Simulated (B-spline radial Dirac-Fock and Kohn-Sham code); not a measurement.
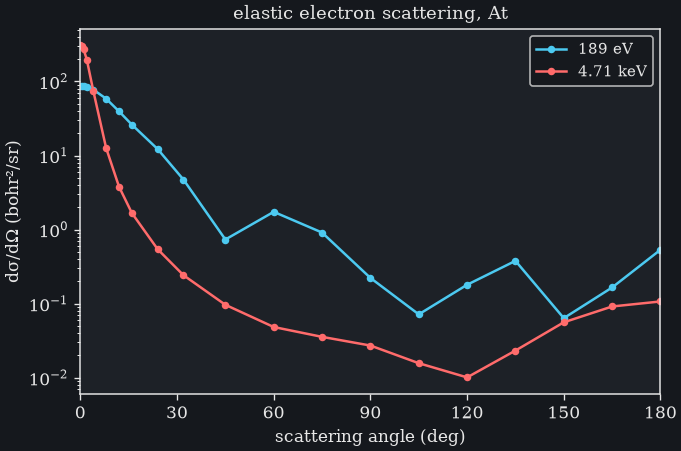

Differential cross section for elastic electron scattering against angle at 189 eV and 4.71 keV, computed at the marked angles. System: atomic At. Computed with a radial B-spline solver: Dirac partial waves in the static Dirac–Fock field with Furness–McCarthy exchange, no polarisation or absorption.

### What does this calculation give for the integrated and first transport cross sections at 189 eV, and for the share scattered backwards?

27.3 and 5.57 bohr²; 4.1 % goes into the backward hemisphere.
